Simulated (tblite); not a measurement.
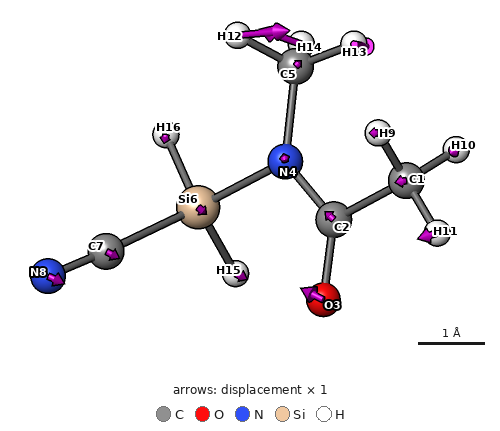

This is a relaxation of C4H8N2OSi. The starting structure is drawn; purple arrows show the displacements, at their true length. The two geometries are superimposed by the best rigid fit.

The picture is a ball-and-stick view, seen at a tilt.

Level of theory: tblite 0.8.0, GFN2-xTB geometry optimisation, gas phase. 

> Atoms of which element are displaced furthest, and by how much?

Hydrogen: up to 0.95 Å, against 0.44 Å for oxygen.

> What did the optimiser do to the structure, and how much energy did it gain?

After 126 geometry steps the energy has fallen by 8.69 kcal/mol. The atom that moves furthest after the best rigid fit is H12 (0.95 Å). By element the largest moves are H 0.95 Å, O 0.44 Å, N 0.30 Å, C 0.25 Å, Si 0.19 Å. Among the contacts that change: O3–Si6 2.929 → 2.400 Å, Si6–H15 1.492 → 1.451 Å, C2–N4 1.375 → 1.337 Å, C1–C2 1.525 → 1.496 Å. Among the angles between lasting bonds that change: C5–N4–Si6 116.4° → 130.0°, C2–N4–Si6 116.5° → 105.3°, O3–C2–N4 124.7° → 115.0°. Among other motions, groups turn about N4–C5 by about 55°.

Cost: the GFN2-xTB geometry optimisation behind this (16 atoms in its input) needed 1.5 s (wall time) on one thread of Arm Neoverse N1, with a peak memory of 0.18 GiB. The host was shared, so the time is rough.
